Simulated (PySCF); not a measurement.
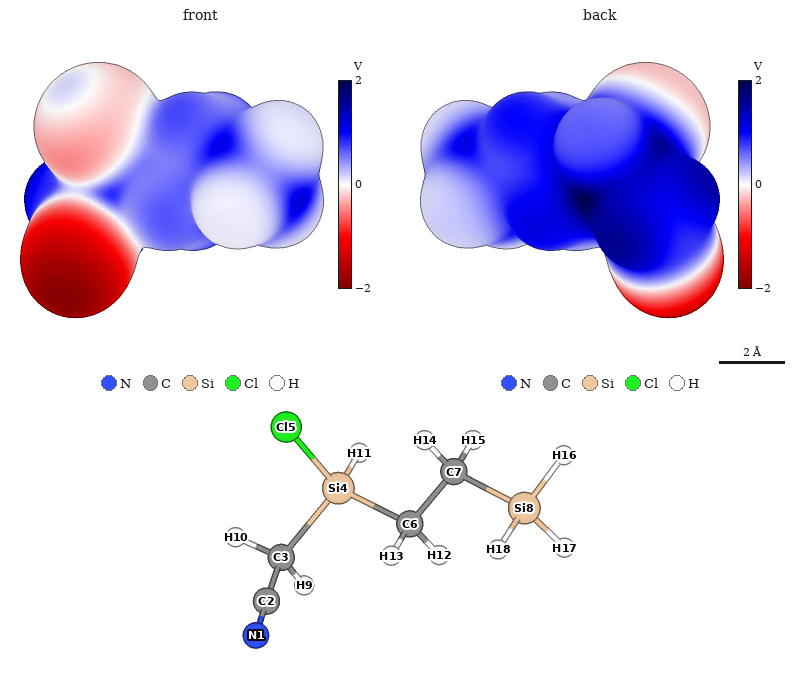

Figure 1: C4H10ClNSi2. The molecular electrostatic potential painted on the density surface at 0.002 e/bohr³, seen from the front and from behind; red is negative and blue positive. The bare structure is drawn below in the same view.

Geometry: GFN2-xTB.

Theory: PySCF, PBE0/pcSseg-1, SCF density, gas phase, non-relativistic.

The calculation's input:

```
{"job": {"kind": "nmr", "xc": "PBE0", "basis": "pcSseg-1"}, "charge": 0, "multiplicity": 1}
N     -3.008185    -2.137559    -0.699795
C     -2.954490    -1.002653    -0.564915
C     -2.847327     0.412472    -0.393738
Si    -1.133335     0.897773     0.338112
Cl    -1.098129     0.336418     2.276418
C      0.249374     0.025053    -0.631930
C      1.637098     0.245660    -0.023509
Si     3.005875    -0.660133    -0.988879
H     -2.992466     0.888244    -1.363769
H     -3.647213     0.744488     0.269195
H     -1.033547     2.357973     0.269630
H      0.255237     0.371327    -1.667313
H      0.042700    -1.047850    -0.672723
H      1.630744    -0.092852     1.013777
H      1.849802     1.315942     0.008619
H      4.294325    -0.412009    -0.342108
H      3.028951    -0.143045    -2.360139
H      2.711826    -2.092932    -1.008109
```

Launched as:

```sh
OMP_NUM_THREADS=1 python probes_run.py task.json out
```

**Where is the surface potential most negative and most positive?**

The most negative region (about −1.9 V) lies over N1, the most positive (about +1.7 V) over Si4. N1 is a likely acceptor of a hydrogen bond.

The PBE0/pcSseg-1 NMR shielding run behind this (18 atoms in its input) needed 57 s of wall time on one thread of Arm Neoverse V1, with a peak memory of 0.9 GiB. The host was shared, so the time is rough.
